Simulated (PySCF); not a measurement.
```xyz
15
charge 0, multiplicity 1
C    -1.9294   -0.6211   -0.0116
C    -1.9475    0.7740   -0.0682
C    -0.7808    1.5114   -0.0762
C     0.4113    0.8056   -0.0260
O     1.6695    1.3051   -0.0218
C     2.5022    0.2393    0.0354
C     1.8367   -0.9380    0.0685
C     0.4474   -0.6027    0.0300
C    -0.7450   -1.3229    0.0374
H    -2.8677   -1.1557   -0.0063
H    -2.8971    1.2857   -0.1062
H    -0.7868    2.5888   -0.1192
H     3.5527    0.4591    0.0473
H     2.2632   -1.9192    0.1140
H    -0.7331   -2.4013    0.0812
```

What structure does this define?

The molecule is C₈H₆O. As SMILES it reads `c1ccc2occc2c1`. Independent rings (smallest set): 1 of 5 members, 1 of 6 members, 2 of them aromatic. The point group is Cs. All atoms lie on one plane. Coordination: 8 C trigonal planar; 1 O bent.

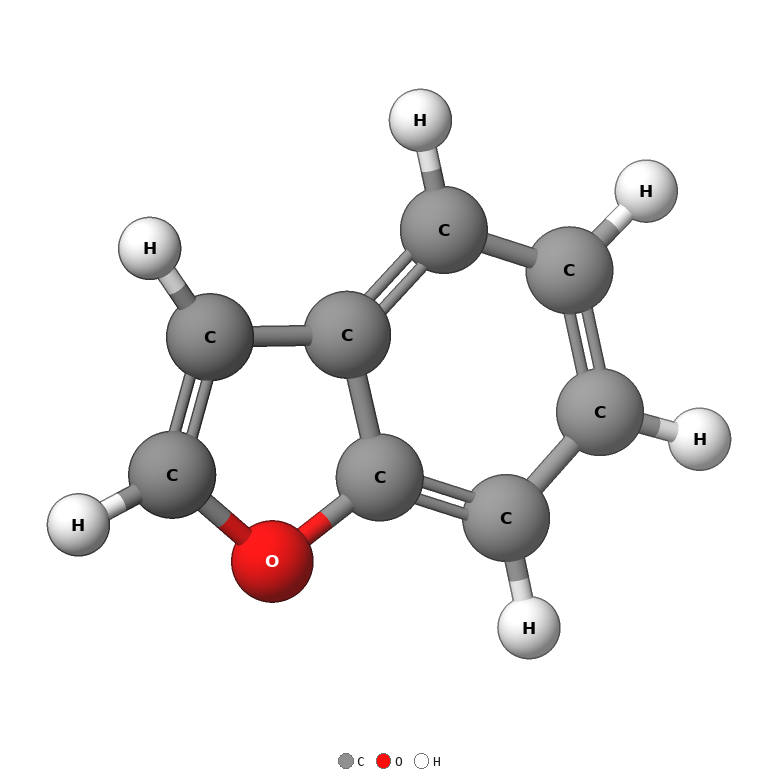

The picture comes from a calculation with PySCF.

The TDDFT CAM-B3LYP/def2-SVPD run behind this (15 atoms in its input) took 63 s (wall time) on one thread (processor not recorded).
